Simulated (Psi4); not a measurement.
## Run report: ZnHO, single-point calculation

- system: ZnHO, multiplicity 2
- method: MP2/def2-TZVP, UHF (Psi4 1.11)

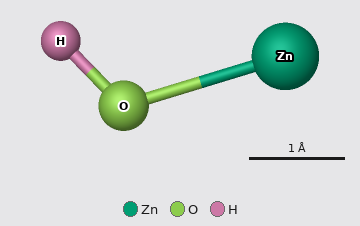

Fig. 1: The input geometry (ball-and-stick view, seen on its broad side). Sticks mark near contacts.

Results in brief

| quantity | value |
| --- | --- |
| outcome | converged |
| total energy | −1854.163141 hartree |
| SCF energy | −1853.269167 hartree |
| MP2 energy | −1854.163141 hartree |
| correlation energy | −0.893974 hartree |
| basis functions | 85 |
| ⟨S²⟩ | 0.754 |
| hardware | 1 thread of AMD EPYC (Zen 3), 32 GiB of memory available, shared host |
| wall time | 3.3 s |
| peak memory | 0.23 GiB |

Input file (job.py)
```python
import psi4

psi4.set_memory('1600 MB')
psi4.set_num_threads(1)
psi4.set_output_file('run.log', False)

mol = psi4.geometry("""
0 2
Zn     0.573500    -0.400800     0.047300
O      2.028700    -1.399800     0.276400
H      2.330400    -1.528500     1.176300
units angstrom
symmetry c1
""")

psi4.set_options(dict(basis='def2-TZVP', reference='uhf', num_frozen_docc=6))

energy_value = psi4.energy('mp2', molecule=mol)
print('E =', round(energy_value, 9))
```

Launched with:
```bash
python job.py
```

Log
```
h
    h
    h

    -----------------------------------------------------------------------

    Memory:     1.5 GiB
    Threads:    1
                ecpint, einsums, f̶o̶r̶t̶e̶, gauxc, gcp, g̶d̶m̶a̶, geometric, g̶p̶u̶_̶d̶f̶c̶c̶,
                i̶n̶t̶e̶g̶r̶a̶t̶o̶r̶x̶x̶, i̶p̶i̶, libefp, m̶d̶i̶, m̶p̶2̶d̶, m̶r̶c̶c̶, ooo,
                o̶p̶e̶n̶f̶e̶r̶m̶i̶o̶n̶p̶s̶i̶4̶, pcmsolver, p̶s̶i̶4̶f̶o̶c̶k̶c̶i̶, p̶s̶i̶x̶a̶s̶,
                p̶y̶e̶i̶n̶s̶u̶m̶s̶, r̶e̶s̶p̶, s̶i̶m̶i̶n̶t̶, s̶n̶s̶m̶p̶2̶,
                v̶2̶r̶d̶m̶_̶c̶a̶s̶s̶c̶f̶

    SCF Algorithm Type (re)set to DF.

   => Loading Basis Set <=

    Name: DEF2-TZVP
    Role: ORBITAL
    Keyword: BASIS

         ---------------------------------------------------------
                                   SCF
                              UHF Reference
                        1 Threads,   1525 MiB Core
         ---------------------------------------------------------

  ==> Geometry <==

    Molecular point group: c1
    Full point group: Cs

    Geometry (in Angstrom), charge = 0, multiplicity = 2:

       Center              X                  Y                   Z               Mass
    ------------   -----------------  -----------------  -----------------  -----------------
         ZN           0.374805063764    -0.059505304057     0.000000000000    63.929142010000
         O           -1.390219067720     0.170243831476    -0.000000000000    15.994914619570
         H           -1.711141122328     1.072693622249    -0.000000000000     1.007825032230

  Running in c1 symmetry.

  Rotational constants: A =     25.25757  B =      0.38289  C =      0.37717 [cm^-1]
  Rotational constants: A = 757202.98606  B =  11478.76037  C =  11307.34750 [MHz]
  Nuclear repulsion =   82.461888463756893

  Charge       = 0
  Multiplicity = 2
  Electrons    = 39
  Nalpha       = 20
  Nbeta        = 19

  ==> Algorithm <==

  SCF Algorithm Type is DF.
  DIIS enabled.
  MOM disabled.
  Fractional occupation disabled.
  Guess Type is SAD.
  Energy threshold   = 1.00e-08
  Density threshold  = 1.00e-08
  Integral threshold = 1.00e-12

  ==> Primary Basis <==

  Basis Set: DEF2-TZVP
    Blend: DEF2-TZVP
    Number of shells: 31
    Number of basis functions: 85
    Number of Cartesian functions: 97
    Spherical Harmonics?: true
    Max angular momentum: 3

   => Loading Basis Set <=

    Name: (DEF2-TZVP AUX)
    Role: JKFIT
    Keyword: DF_BASIS_SCF

  ==> Integral Setup <==

  DFHelper Memory: AOs need 0.022 GiB; user supplied 1.118 GiB.
  SCF_SUBTYPE=INCORE selected. In-core MEM_DF algorithm will be used.
  Using in-core AOs.

  ==> MemDFJK: Density-Fitted J/K Matrices <==

    J tasked:                   Yes
    K tasked:                   Yes
    wK tasked:                   No
    Memory [MiB]:              1144
    Algorithm:                 Core
    Schwarz Cutoff:           1E-12
    Mask sparsity (%):       0.4152
    Fitting Condition:        1E-10

   => Auxiliary Basis Set <=

  Basis Set: (DEF2-TZVP AUX)
    Blend: DEF2-UNIVERSAL-JKFIT
    Number of shells: 89
    Number of basis functions: 359
    Number of Cartesian functions: 490
    Spherical Harmonics?: true
    Max angular momentum: 6

  Minimum eigenvalue in the overlap matrix is 6.1055401801E-03.
  Reciprocal condition number of the overlap matrix is 1.1894686532E-03.
    Using symmetric orthogonalization.

  ==> Pre-Iterations <==

  SCF Guess: Superposition of Atomic Densities via on-the-fly atomic UHF (no occupation information).

   -------------------------
    Irrep   Nso     Nmo
   -------------------------
     A         85      85
   -------------------------
    Total      85      85
   -------------------------

  ==> Iterations <==

                           Total Energy        Delta E     RMS |[F,P]|

   @DF-UHF iter SAD: -1848.88066768057752   -1.84888e+03   0.00000e+00
   @DF-UHF iter   1: -1851.38617461052013   -2.50551e+00   4.20856e-02 ADIIS/DIIS
   @DF-UHF iter   2: -1819.90732028119328    3.14789e+01   1.12084e-01 ADIIS
   @DF-UHF iter   3: -1852.16571313436316   -3.22584e+01   3.50044e-02 ADIIS/DIIS
   @DF-UHF iter   4: -1853.25930358697178   -1.09359e+00   2.15259e-03 ADIIS/DIIS
   @DF-UHF iter   5: -1853.26775860725024   -8.45502e-03   4.02472e-04 ADIIS/DIIS
   @DF-UHF iter   6: -1853.26875686701328   -9.98260e-04   1.82964e-04 ADIIS/DIIS
   @DF-UHF iter   7: -1853.26902963099155   -2.72764e-04   8.57760e-05 DIIS
   @DF-UHF iter   8: -1853.26911215760651   -8.25266e-05   4.66801e-05 DIIS
   @DF-UHF iter   9: -1853.26915610255332   -4.39449e-05   2.08969e-05 DIIS
   @DF-UHF iter  10: -1853.26916524406670   -9.14151e-06   8.75310e-06 DIIS
   @DF-UHF iter  11: -1853.26916662665758   -1.38259e-06   3.31174e-06 DIIS
   @DF-UHF iter  12: -1853.26916680100749   -1.74350e-07   1.32132e-06 DIIS
   @DF-UHF iter  13: -1853.26916682947285   -2.84654e-08   4.50014e-07 DIIS
   @DF-UHF iter  14: -1853.26916683200625   -2.53340e-09   1.25065e-07 DIIS
   @DF-UHF iter  15: -1853.26916683215245   -1.46201e-10   4.78599e-08 DIIS
   @DF-UHF iter  16: -1853.26916683217678   -2.43290e-11   1.65742e-08 DIIS
   @DF-UHF iter  17: -1853.26916683217928   -2.50111e-12   4.69857e-09 DIIS
  Energy and wave function converged.

  ==> Post-Iterations <==

   @Spin Contamination Metric:   4.371287742E-03
   @S^2 Expected:                7.500000000E-01
   @S^2 Observed:                7.543712877E-01
   @S   Expected:                5.000000000E-01
   @S   Observed:                5.000000000E-01

    Orbital Energies [Eh]
    ---------------------

    Alpha Occupied:

       1A   -353.331719     2A    -44.389438     3A    -38.954080
       4A    -38.953816     5A    -38.951006     6A    -20.504058
       7A     -5.670130     8A     -3.874694     9A     -3.874020
      10A     -3.870561    11A     -1.263331    12A     -0.820916
      13A     -0.818655    14A     -0.818609    15A     -0.815825
      16A     -0.814779    17A     -0.603561    18A     -0.482951
      19A     -0.447908    20A     -0.307836

    Alpha Virtual:

      21A      0.048330    22A      0.055473    23A      0.109328
      24A      0.205824    25A      0.231332    26A      0.299633
      27A      0.301751    28A      0.333532    29A      0.334980
      30A      0.352070    31A      0.394289    32A      0.405134
      33A      0.574176    34A      0.650092    35A      0.729235
      36A      0.748562    37A      0.832946    38A      0.937227
      39A      1.370999    40A      1.384768    41A      1.402378
      42A      1.405278    43A      1.556082    44A      1.580662
      45A      1.731631    46A      1.942243    47A      1.974820
      48A      2.108319    49A      2.397269    50A      2.427466
      51A      2.557957    52A      2.733335    53A      2.750463
      54A      2.843979    55A      3.068102    56A      3.109427
      57A      3.231068    58A      3.492212    59A      4.099133
      60A      4.221473    61A      5.343382    62A      5.345969
      63A      5.372206    64A      5.374583    65A      5.409872
      66A      5.625473    67A      5.649891    68A      5.702449
      69A      5.780361    70A      5.907026    71A      5.941500
      72A      6.730056    73A      6.831886    74A      6.876718
      75A      6.913787    76A      6.952341    77A      7.042476
      78A      7.042485    79A      7.047514    80A      7.051552
      81A      7.109006    82A      7.126234    83A      7.459672
      84A      7.537659    85A     44.890119

    Beta Occupied:

       1A   -353.329719     2A    -44.388533     3A    -38.954996
       4A    -38.954761     5A    -38.950291     6A    -20.499359
       7A     -5.665508     8A     -3.873989     9A     -3.873481
      10A     -3.870401    11A     -1.249202    12A     -0.819529
      13A     -0.818215    14A     -0.818179    15A     -0.817321
      16A     -0.812158    17A     -0.593903    18A     -0.453979
      19A     -0.445319

    Beta Virtual:

      20A      0.014311    21A      0.080857    22A      0.087524
      23A      0.125685    24A      0.222063    25A      0.280435
      26A      0.335878    27A      0.338583    28A      0.351141
      29A      0.351306    30A      0.391729    31A      0.417342
      32A      0.422041    33A      0.587157    34A      0.658489
      35A      0.732662    36A      0.757770    37A      0.836327
      38A      0.940173    39A      1.385243    40A      1.399450
      41A      1.416964    42A      1.419489    43A      1.575670
      44A      1.581412    45A      1.738537    46A      1.946624
      47A      1.983650    48A      2.123094    49A      2.403070
      50A      2.428125    51A      2.561578    52A      2.743499
      53A      2.759942    54A      2.858492    55A      3.070451
      56A      3.111389    57A      3.235315    58A      3.506708
      59A      4.108319    60A      4.226114    61A      5.346133
      62A      5.348185    63A      5.374553    64A      5.378084
      65A      5.412414    66A      5.628418    67A      5.653199
      68A      5.707342    69A      5.785319    70A      5.907794
      71A      5.945751    72A      6.733144    73A      6.839352
      74A      6.883300    75A      6.915967    76A      6.956758
      77A      7.041809    78A      7.041818    79A      7.046500
      80A      7.050565    81A      7.110449    82A      7.127411
      83A      7.463704    84A      7.541669    85A     44.893024

    Final Occupation by Irrep:
              A
    DOCC [    19 ]
    SOCC [     1 ]
    NA   [    20 ]
    NB   [    19 ]

  @DF-UHF Final Energy: -1853.26916683217928

   => Energetics <=

    Nuclear Repulsion Energy =             82.4618884637568925
    One-Electron Energy =               -2752.7053736266607302
    Two-Electron Energy =                 816.9743183307242589
    Total Energy =                      -1853.2691668321795078

  UHF NO Occupations:
  HONO-2 :   18  A 1.9995634
  HONO-1 :   19  A 1.9987900
  HONO-0 :   20  A 1.0000000
  LUNO+0 :   21  A 0.0012100
  LUNO+1 :   22  A 0.0004366
  LUNO+2 :   23  A 0.0003198
  LUNO+3 :   24  A 0.0001278

Computation Completed

Properties will be evaluated at   0.000000,   0.000000,   0.000000 [a0]

Properties computed using the SCF density matrix

 Multipole Moments:

 ------------------------------------------------------------------------------------
     Multipole            Electronic (a.u.)      Nuclear  (a.u.)        Total (a.u.)
 ------------------------------------------------------------------------------------

 L = 1.  Multiply by 2.5417464519 to convert [e a0] to [Debye]
 Dipole X            :          3.7523767           -3.0022868            0.7500899
 Dipole Y            :         -0.8050321            1.2273491            0.4223169
 Dipole Z            :         -0.0000000           -0.0000000           -0.0000000
 Magnitude           :                                                    0.8608057

 ------------------------------------------------------------------------------------

	total time  =          2 seconds =       0.03 minutes

  //>>>>>>>>>>>>>>>>>>>>>>>>>>>>>>>>>>>//
  //               DFMP2               //
  //<<<<<<<<<<<<<<<<<<<<<<<<<<<<<<<<<<<//

   => Loading Basis Set <=

    Name: (DEF2-TZVP AUX)
    Role: RIFIT
    Keyword: DF_BASIS_MP2

	 --------------------------------------------------------
	                          DF-MP2
	      2nd-Order Density-Fitted Moller-Plesset Theory
	              UMP2 Wavefunction,   1 Threads

	 --------------------------------------------------------

	 --------------------------------------------------------
	                 NBF =    85, NAUX =   276
	 --------------------------------------------------------
	   CLASS    FOCC     OCC    AOCC    AVIR     VIR    FVIR
	   ALPHA       6      20      14      65      65       0
	    BETA       6      19      13      66      66       0
	 --------------------------------------------------------

	-----------------------------------------------------------
	 ==================> DF-MP2 Energies <====================
	-----------------------------------------------------------
	 Reference Energy          =   -1853.2691668321792804 [Eh]
	 Singles Energy            =      -0.0000000000000000 [Eh]
	 Same-Spin Energy          =      -0.2922913530149349 [Eh]
	 Opposite-Spin Energy      =      -0.6016826787274375 [Eh]
	 Correlation Energy        =      -0.8939740317423724 [Eh]
	 Total Energy              =   -1854.1631408639216261 [Eh]
	-----------------------------------------------------------
	 ================> DF-SCS-MP2 Energies <==================
	-----------------------------------------------------------
	 SCS Same-Spin Scale       =       0.3333333333333333 [-]
	 SCS Opposite-Spin Scale   =       1.2000000000000000 [-]
	 SCS Same-Spin Energy      =      -0.0974304510049783 [Eh]
	 SCS Opposite-Spin Energy  =      -0.7220192144729251 [Eh]
	 SCS Correlation Energy    =      -0.8194496654779033 [Eh]
	 SCS Total Energy          =   -1854.0886164976570853 [Eh]
	-----------------------------------------------------------

	total time  =          0 seconds =       0.00 minutes
```

Standard output
```
E = -1854.163140864
```
